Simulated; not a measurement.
| atom | x (Å) | y (Å) | z (Å) |
| --- | --- | --- | --- |
| Si | 0.1945 | 0.6996 | -0.5638 |
| O | 0.8013 | -0.9393 | 2.3342 |
| H | -0.1115 | -1.1813 | 2.5909 |
| O | 1.0760 | -0.6853 | -0.3619 |
| H | 1.0290 | -1.0182 | 0.5820 |
| H | 0.5641 | 1.2547 | -1.8991 |
| H | -1.2947 | 0.5482 | -0.4294 |
| S | 0.5684 | 2.1847 | 1.0016 |
| H | 1.9006 | 2.3327 | 0.7616 |
| H | 0.8056 | 0.0469 | 2.3879 |

All numbers below come from an electronic-structure code, RKS PBE-D4/6-31G*.

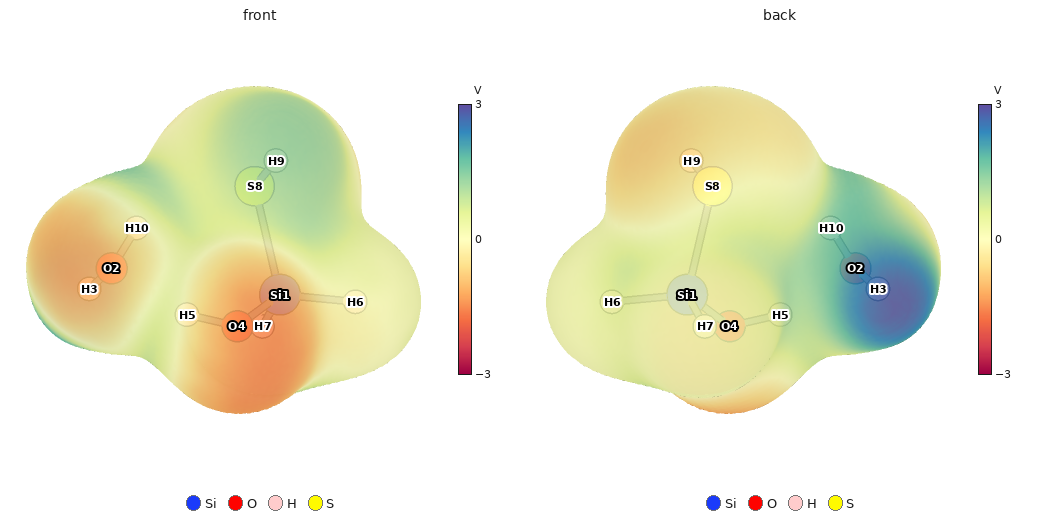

H4OSSi···H2O. The electrostatic potential painted on the density surface at 0.002 e/bohr³, seen from the front and from behind; the colour scale runs from red (negative) to blue (positive).

Describe the electrostatic potential map.

Answer. The most negative region (about −1.5 V) lies over O4, the most positive (about +2.8 V) over H3. O4 is a likely acceptor of a hydrogen bond.

Timing: the PBE-D4/6-31G* relaxation behind this (10 atoms in its input) took 20 s on one thread of Intel Xeon 6975P-C (Granite Rapids), with a peak memory of 0.14 GiB. The host was shared, and the program was a development build.
